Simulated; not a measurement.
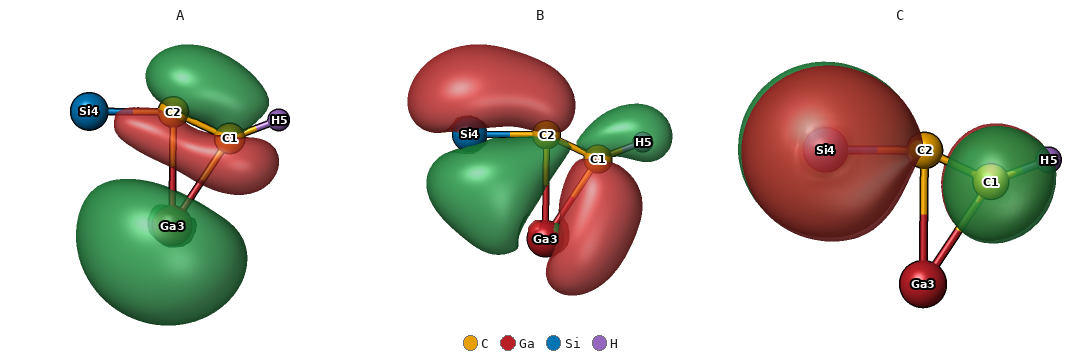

C2HGaSi. Three frontier orbitals at ±0.08 Å⁻³ᐟ² (green and red are the two phases), in no order.

Geometry: B3LYP-D3(BJ)/def2-SVP.

The calculation used an electronic-structure code, isolated molecule in a Gaussian basis; Kohn-Sham density functional theory, functional PBE0.

```xyz
5

C    -0.1792   -1.1636   -0.3099
C     0.2569    0.0602   -0.2143
Ga   -1.9597   -0.2637    0.5792
Si    0.1479    1.7659    0.1983
H     0.2509   -2.0988   -0.6804
```

> Which picture is the HOMO−1, the HOMO and the LUMO?

A is the HOMO−1 (−6.83 eV). Its weight (Hirshfeld) is mainly on Ga3 (about 70 %), C1 (about 15 %) and C2 (about 15 %); it is symmetric in the molecular plane (an in-plane orbital: σ, lone-pair or in-plane π type). B is the HOMO (−5.92 eV). By Hirshfeld shares it lies mainly on Si4 (about 40 %), Ga3 (about 25 %), C2 (about 15 %) and C1 (about 15 %); it is symmetric in the molecular plane (an in-plane orbital: σ, lone-pair or in-plane π type). C is the LUMO (−3.19 eV). It lies mainly on Si4 (about 65 %), C1 (about 20 %) and C2 (about 10 %); it changes sign across the molecular plane (π type); π-antibonding (a node) across C1–C2.

> What is the HOMO–LUMO gap?

2.73 eV between the orbital energies.

The run behind this (5 atoms in its input) took 10 s of wall time on one thread of Arm Neoverse V1. The command was `dft run input.yaml --threads 1 --pin off --max-ram 2610MiB --events-out events.jsonl --progress --plain --runs-dir runs`. The host was shared with other jobs. The program was a development build.
